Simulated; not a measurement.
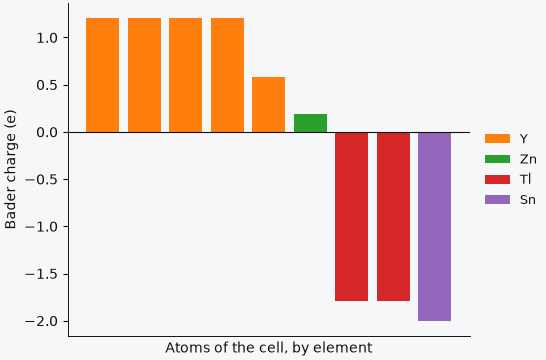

Bader charges of the atoms (positive: electrons lost).

Calculation on Y5Tl2ZnSn, space group P4/mmm, 9 atoms in the cell.

DFT PBE, scalar-relativistic, plane waves, PAW, no spin polarisation, 8×8×4 k mesh, 420 eV cutoff, Gaussian smearing of 0.1 eV.

> Which way does charge flow, and how much?

The Bader charges are Y from +0.59 to +1.20 e, Zn +0.19 e, Tl −1.79 e and Sn −2.00 e. Summed over the cell, Y gives up most (5.4 e) and Tl takes most (3.6 e).

> Are all Y atoms alike?

The charges of the Y atoms differ by up to 0.62 e, so they sit on unlike sites.

The structure is an invented one, so it need not be a known or stable phase. Spin-orbit coupling is left out, which matters for Tl.

Timing: the PBE single point behind this (9 atoms in its input) took 6 min on one thread of Arm Neoverse V1, with a peak memory of 2.1 GiB. The host was shared with other jobs. The program was a development build.
